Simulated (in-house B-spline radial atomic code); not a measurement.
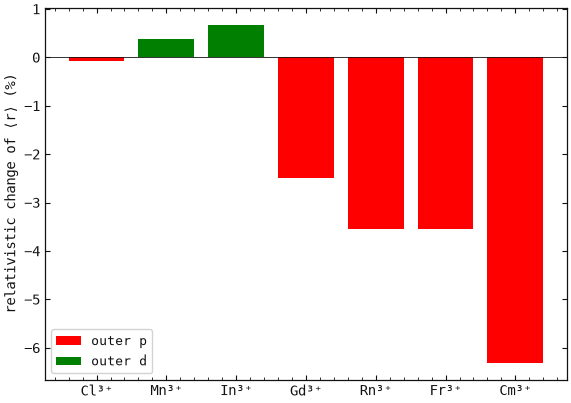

The effect of relativity on the mean radius of the outermost shell, taken as the one with the largest non-relativistic radius (j-weighted means). System: Cl³⁺, Mn³⁺, In³⁺, Gd³⁺, Rn³⁺, Fr³⁺ and Cm³⁺. The calculation used Hartree–Fock, non-relativistic against Dirac–Coulomb (a radial B-spline solver).

Does any expand?

Yes, most in In³⁺ (4d, 1.14 to 1.14 bohr, 0.68 %): contracted inner s and p shells screen it better.
